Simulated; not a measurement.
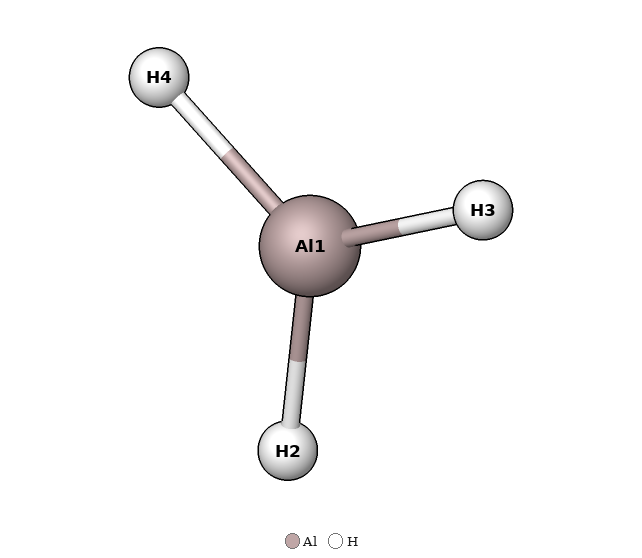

Harmonic vibrations computed with RKS PBE0-D4/def2-TZVP at a stationary point of the same level.

Minimum or transition state?

A minimum: no imaginary frequency, and the lowest mode lies at 704 cm⁻¹.

How many vibrational modes are there, and where do they lie?

6 modes: 704, 789, 789, 1925, 1934, 1934 cm⁻¹.

Timing: the PBE0-D4/def2-TZVP vibrational analysis behind this (4 atoms in its input) took 3.5 s of wall time on 4 threads of Intel Xeon Platinum 8375C. The host was shared, so the time is rough. The program was a development build.
